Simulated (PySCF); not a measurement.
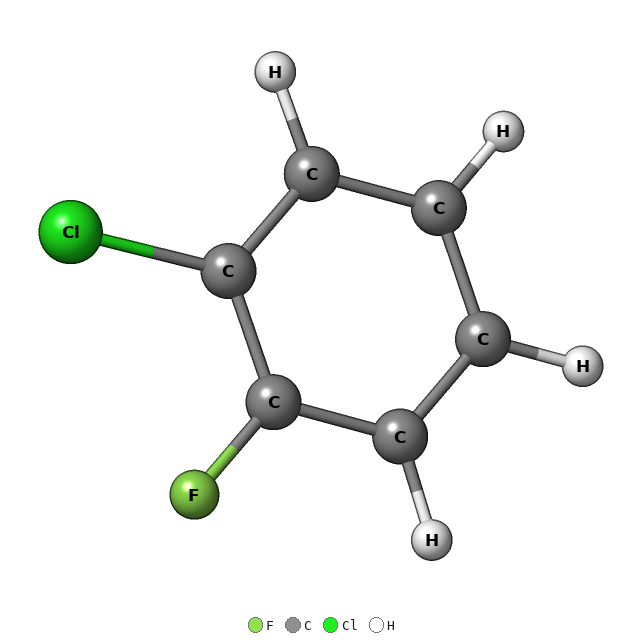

Every bond is drawn as one stick, whatever its order.

The computed structure is the end point of a PBE0-D3(BJ)/def2-SVP optimisation. No frequency run is at hand to confirm it as a minimum.

Describe the molecule.

The molecule is C6H4ClF. Its SMILES string is `Fc1ccccc1Cl`. Independent rings (smallest set): 1 of 6 members, 1 of them aromatic. Among its groups: C–F bond, C–Cl bond. The point group is Cs. All atoms lie on one plane. Coordination: 6 C trigonal planar.

Time and hardware: the PBE0-D3(BJ)/def2-SVP geometry optimisation behind this (12 atoms in its input) took 41 s of wall time on one thread (processor not recorded).
